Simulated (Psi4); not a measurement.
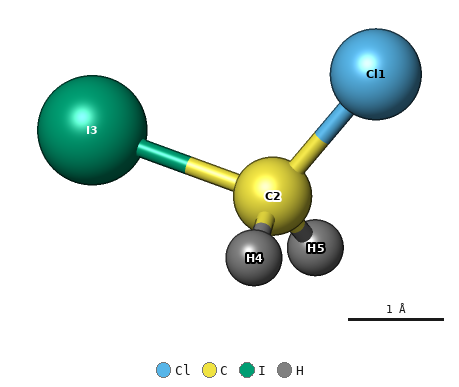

The structure (ball-and-stick view, seen at a tilt; atoms are numbered from 1 in the order of the input). Bond lengths as drawn: C–Cl 1.75 Å, C–H 1.08 Å and C–I 2.14 Å.

**Single-point calculation of CH2ClI**

CH2ClI, multiplicity 3, computed with HF/STO-3G, UHF (Psi4 1.11).

The geometry is that of the parent species in another charge or spin state. The geometry comes from this level: PBE0-D4/def2-TZVP.

### The input (calc.py)
```python
import psi4

psi4.set_memory(2200000000)
psi4.set_num_threads(1)
psi4.core.set_output_file('psi4.out', False)

molecule = psi4.geometry("""
0 3
Cl    -1.482060     0.193760     0.868050
C     -0.060630     0.102140    -0.155090
I      1.553870    -1.000400     0.702870
H      0.310770     1.105040    -0.335830
H     -0.321930    -0.400540    -1.080000
units angstrom
symmetry c1
no_reorient
no_com
""")

psi4.set_options({
    'basis': 'STO-3G',
    'reference': 'uhf',
    'puream': True,
    'e_convergence': 1e-09,
    'd_convergence': 1e-08,
    'scf_type': 'pk',
    'maxiter': 100,
})

energy_value, wavefunction = psi4.energy('hf', return_wfn=True)
print(f'total energy {energy_value:.8f} hartree = {energy_value * 27.211386:.5f} eV')
for k, v in sorted(psi4.core.scalar_variables().items()):
    print(f'{k:45s} {v:18.10f}')
```

Command:
```bash
python calc.py
```

### What the program printed
```
=> Loading Basis Set <=

    Name: STO-3G
    Role: ORBITAL
    Keyword: BASIS

         ---------------------------------------------------------
                                   SCF
                              UHF Reference
                        1 Threads,   2098 MiB Core
         ---------------------------------------------------------

  ==> Geometry <==

    Molecular point group: c1
    Full point group: C1

    Geometry (in Angstrom), charge = 0, multiplicity = 3:

       Center              X                  Y                   Z               Mass
    ------------   -----------------  -----------------  -----------------  -----------------
         CL          -1.482060000000     0.193760000000     0.868050000000    34.968852682000
         C           -0.060630000000     0.102140000000    -0.155090000000    12.000000000000
         I            1.553870000000    -1.000400000000     0.702870000000   126.904471900000
         H            0.310770000000     1.105040000000    -0.335830000000     1.007825032230
         H           -0.321930000000    -0.400540000000    -1.080000000000     1.007825032230

  Running in c1 symmetry.

  Rotational constants: A =      0.23931  B =      0.03150  C =      0.02799 [cm^-1]
  Rotational constants: A =   7174.19705  B =    944.44965  C =    839.07888 [MHz]
  Nuclear repulsion =  290.498430102538578

  Charge       = 0
  Multiplicity = 3
  Electrons    = 78
  Nalpha       = 40
  Nbeta        = 38

  ==> Algorithm <==

  SCF Algorithm Type is PK.
  DIIS enabled.
  MOM disabled.
  Fractional occupation disabled.
  Guess Type is SAD.
  Energy threshold   = 1.00e-09
  Density threshold  = 1.00e-08
  Integral threshold = 1.00e-12

  ==> Primary Basis <==

  Basis Set: STO-3G
    Blend: STO-3G
    Number of shells: 21
    Number of basis functions: 43
    Number of Cartesian functions: 45
    Spherical Harmonics?: true
    Max angular momentum: 2

  ==> Integral Setup <==

  Using in-core PK algorithm.
   Calculation information:
      Number of atoms:                   5
      Number of AO shells:              21
      Number of primitives:             63
      Number of atomic orbitals:        45
      Number of basis functions:        43

      Integral cutoff                 1.00e-12
      Number of threads:                 1

  Performing in-core PK
  Using 895862 doubles for integral storage.
  We computed 19437 shell quartets total.
  Whereas there are 26796 unique shell quartets.

  ==> DiskJK: Disk-Based J/K Matrices <==

    J tasked:                  Yes
    K tasked:                  Yes
    wK tasked:                  No
    Memory [MiB]:             1573
    Schwarz Cutoff:          1E-12

  Minimum eigenvalue in the overlap matrix is 2.5331583058E-01.
  Reciprocal condition number of the overlap matrix is 1.1836496552E-01.
    Using symmetric orthogonalization.

  ==> Pre-Iterations <==

  SCF Guess: Superposition of Atomic Densities via on-the-fly atomic UHF (no occupation information).

   -------------------------
    Irrep   Nso     Nmo
   -------------------------
     A         43      43
   -------------------------
    Total      43      43
   -------------------------

  ==> Iterations <==

                        Total Energy        Delta E     RMS |[F,P]|

   @UHF iter SAD: -7341.67914101605129   -7.34168e+03   0.00000e+00
   @UHF iter   1: -7343.50004376133711   -1.82090e+00   5.18419e-03 DIIS/ADIIS
   @UHF iter   2: -7343.60349261809552   -1.03449e-01   2.28742e-03 DIIS/ADIIS
   @UHF iter   3: -7343.62273816321249   -1.92455e-02   1.14034e-03 DIIS/ADIIS
   @UHF iter   4: -7343.63197068467525   -9.23252e-03   4.45939e-04 DIIS/ADIIS
   @UHF iter   5: -7343.63319568860788   -1.22500e-03   1.66221e-04 DIIS/ADIIS
   @UHF iter   6: -7343.63333420561321   -1.38517e-04   7.10651e-05 DIIS
   @UHF iter   7: -7343.63336750909093   -3.33035e-05   2.01573e-05 DIIS
   @UHF iter   8: -7343.63336998458090   -2.47549e-06   6.87045e-06 DIIS
   @UHF iter   9: -7343.63337030687217   -3.22291e-07   2.42123e-06 DIIS
   @UHF iter  10: -7343.63337033815242   -3.12803e-08   7.93193e-07 DIIS
   @UHF iter  11: -7343.63337034167580   -3.52338e-09   1.51749e-07 DIIS
   @UHF iter  12: -7343.63337034181313   -1.37334e-10   5.16452e-08 DIIS
   @UHF iter  13: -7343.63337034182223   -9.09495e-12   1.74949e-08 DIIS
   @UHF iter  14: -7343.63337034182950   -7.27596e-12   2.86392e-09 DIIS
  Energy and wave function converged.

  ==> Post-Iterations <==

   @Spin Contamination Metric:   5.648660802E-03
   @S^2 Expected:                2.000000000E+00
   @S^2 Observed:                2.005648661E+00
   @S   Expected:                1.000000000E+00
   @S   Observed:                1.000000000E+00

    Orbital Energies [Eh]
    ---------------------

    Alpha Occupied:

       1A   -1164.498462     2A   -177.237959     3A   -168.521237
       4A   -168.519759     5A   -168.519051     6A   -103.633303
       7A    -35.684330     8A    -32.623406     9A    -32.618585
      10A    -32.616550    11A    -23.438415    12A    -23.437505
      13A    -23.436459    14A    -23.432969    15A    -23.432951
      16A    -11.019331    17A    -10.321049    18A     -7.764563
      19A     -7.760021    20A     -7.759805    21A     -6.627947
      22A     -5.242799    23A     -5.225938    24A     -5.218465
      25A     -2.044116    26A     -2.040446    27A     -2.035538
      28A     -2.024277    29A     -2.023429    30A     -1.049342
      31A     -0.861711    32A     -0.725340    33A     -0.579915
      34A     -0.527480    35A     -0.465602    36A     -0.400900
      37A     -0.356066    38A     -0.346690    39A     -0.338553
      40A     -0.119403

    Alpha Virtual:

      41A      0.435893    42A      0.703941    43A      0.705433

    Beta Occupied:

       1A   -1164.496817     2A   -177.236621     3A   -168.518489
       4A   -168.518195     5A   -168.518177     6A   -103.633321
       7A    -35.681534     8A    -32.617313     9A    -32.615903
      10A    -32.615394    11A    -23.435990    12A    -23.435372
      13A    -23.434637    14A    -23.432055    15A    -23.431930
      16A    -10.984546    17A    -10.321054    18A     -7.765539
      19A     -7.759773    20A     -7.759405    21A     -6.619383
      22A     -5.225020    23A     -5.218081    24A     -5.214711
      25A     -2.035702    26A     -2.033230    27A     -2.029457
      28A     -2.020628    29A     -2.020363    30A     -1.017912
      31A     -0.803350    32A     -0.622504    33A     -0.550497
      34A     -0.459659    35A     -0.408970    36A     -0.347678
      37A     -0.320850    38A     -0.300393

    Beta Virtual:

      39A      0.034230    40A      0.397572    41A      0.482891
      42A      0.728046    43A      0.747056

    Final Occupation by Irrep:
              A
    DOCC [    38 ]
    SOCC [     2 ]
    NA   [    40 ]
    NB   [    38 ]

  @UHF Final Energy: -7343.63337034182950

   => Energetics <=

    Nuclear Repulsion Energy =            290.4984301025385776
    One-Electron Energy =              -10700.2734828670636489
    Two-Electron Energy =                3066.1416824226967037
    Total Energy =                      -7343.6333703418295045

  UHF NO Occupations:
  HONO-2 :   38  A 1.9986488
  HONO-1 :   39  A 1.0000000
  HONO-0 :   40  A 1.0000000
  LUNO+0 :   41  A 0.0013512
  LUNO+1 :   42  A 0.0009661
  LUNO+2 :   43  A 0.0005085

Computation Completed

Properties will be evaluated at   0.000000,   0.000000,   0.000000 [a0]

Properties computed using the SCF density matrix

 Multipole Moments:

 ------------------------------------------------------------------------------------
     Multipole            Electronic (a.u.)      Nuclear  (a.u.)        Total (a.u.)
 ------------------------------------------------------------------------------------

 L = 1.  Multiply by 2.5417464519 to convert [e a0] to [Debye]
 Dipole X            :       -105.9971854          107.3083815            1.3111961
 Dipole Y            :         91.1248020          -91.4815283           -0.3567263
 Dipole Z            :        -94.2417611           93.8486938           -0.3930673
 Magnitude           :                                                    1.4145639

 ------------------------------------------------------------------------------------

	total time  =          1 seconds =       0.02 minutes
```

### Standard output
```
total energy -7343.63337034 hartree = -199830.44228 eV
CURRENT ENERGY                                  -7343.6333703418
CURRENT REFERENCE ENERGY                        -7343.6333703418
DD SOLVATION ENERGY                                 0.0000000000
HF KINETIC ENERGY                                7337.3626028024
HF POTENTIAL ENERGY                            -14680.9959731443
HF TOTAL ENERGY                                 -7343.6333703418
HF VIRIAL RATIO                                     2.0008546351
NUCLEAR REPULSION ENERGY                          290.4984301025
ONE-ELECTRON ENERGY                            -10700.2734828671
PCM POLARIZATION ENERGY                             0.0000000000
PE ENERGY                                           0.0000000000
SCF ITERATION ENERGY                            -7343.6333703418
SCF ITERATIONS                                     14.0000000000
SCF TOTAL ENERGY                                -7343.6333703418
TWO-ELECTRON ENERGY                              3066.1416824227
```

### Summary

- outcome: converged
- total energy: −7343.633370 hartree
- basis functions: 43
- ⟨S²⟩: 2.006
- dipole moment: 3.60 D
- hardware: 1 thread of AMD EPYC (Zen 3), 192 GiB of memory available, shared host
- wall time: 2.4 s
- peak memory: 0.18 GiB
